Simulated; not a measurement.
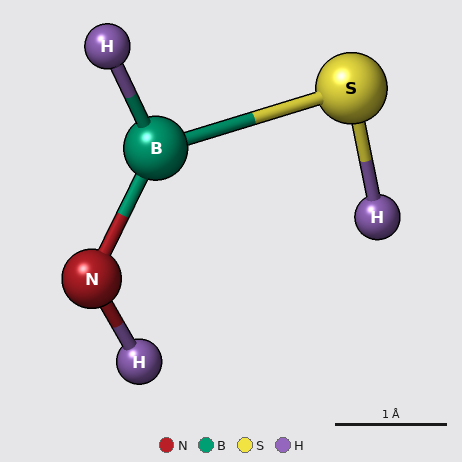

Starting geometry of the run.

The calculation was set up as follows.

```yaml
crystal:
  periodic: [false, false, false]
  atoms:
    - {symbol: N, position_ang: [-0.596890, -0.170580, -1.154980]}
    - {symbol: B, position_ang: [0.400160, -0.459220, -0.338540]}
    - {symbol: S, position_ang: [0.662080, 0.296750, 1.491550]}
    - {symbol: H, position_ang: [-1.332120, 0.483860, -0.902600]}
    - {symbol: H, position_ang: [1.292610, -1.209250, -0.560800]}
    - {symbol: H, position_ang: [-0.425840, 1.058440, 1.465370]}
basis:
  gaussian: {orbitals: cc-pVDZ}
total_charge: -1
hamiltonian: {xc: pbe0, dispersion: d4}
md: {n_steps: 60, timestep: 0.5, temperature: 300, ensemble: nve, seed: 479, initial_velocities: maxwell_boltzmann}
```

It was started with:

```sh
dft run in.yaml --threads 2 --pin off --events-out ev --progress --plain --max-ram 3481MiB
```

Result (its end):

```
mean field -13045.56577015 eV, -479.4156994509 hartree, gradient 1.8e-5 eV, S^2 0.000000; 0 other end points of the search recorded, 0 dependent functions left out
the calculation of the forces begins
reference -13045.56579033 eV, -479.4157001927 hartree; 16, 16 occupied and 45, 45 virtual orbitals, 672 factors
md step    59: t =    29.50 fs  T =   254.9 K  F+E_penalty+E_count = -13045.65884165 eV  E_kin = 0.131791 eV  conserved = -13045.52705061 eV  (25 SCF iters, 3 dispersion substeps)
these checks for a lower state are left out or cut short: starts, cluster_reference, orbital_swaps, neighbouring_geometries, increment
672 factors; integrals over basis functions are off by at most 2.4e-4 eV
mean field -13045.58001116 eV, -479.4162227984 hartree, gradient 1.8e-5 eV, S^2 0.000000; 0 other end points of the search recorded, 0 dependent functions left out
the calculation of the forces begins
reference -13045.58003137 eV, -479.4162235413 hartree; 16, 16 occupied and 45, 45 virtual orbitals, 672 factors
672 factors; integrals over basis functions are off by at most 2.4e-4 eV
mean field -13045.58001116 eV, -479.4162227984 hartree, gradient 1.8e-5 eV, S^2 0.000000; 1 other end points of the search recorded, 0 dependent functions left out
the calculation of the forces begins
reference -13045.58003137 eV, -479.4162235413 hartree; 16, 16 occupied and 45, 45 virtual orbitals, 672 factors
md step    60: t =    30.00 fs  T =   282.4 K  F+E_penalty+E_count = -13045.67308561 eV  E_kin = 0.145987 eV  conserved = -13045.52709819 eV  (24 SCF iters, 3 dispersion substeps)
Total energy: -13045.67310583 eV, -479.4196439644 hartree
Atom 0 at    -0.595770    -0.191979    -1.164863 Å, force    -0.365896    -0.454668    -1.750320 eV/Å
Atom 1 at     0.383354    -0.419392    -0.310840 Å, force     0.340002     0.348829     0.972341 eV/Å
Atom 2 at     0.662066     0.285697     1.483611 Å, force     0.385795    -0.004502     0.358816 eV/Å
Atom 3 at    -1.315042     0.489099    -1.011387 Å, force    -0.476172     0.486435     0.586070 eV/Å
Atom 4 at     1.337247    -1.137774    -0.518809 Å, force     0.306543    -0.395256    -0.018035 eV/Å
Atom 5 at    -0.322428     1.203510     1.624953 Å, force    -0.190271     0.019163    -0.148871 eV/Å
Dipole moment:    -0.119774     0.413755     0.565030 e Å
```

Self-consistency was reached.

The calculation behind this (6 atoms in its input) took 46 s on 2 threads of Arm Neoverse V2. The host was shared, so the time is rough. The program was a development build.
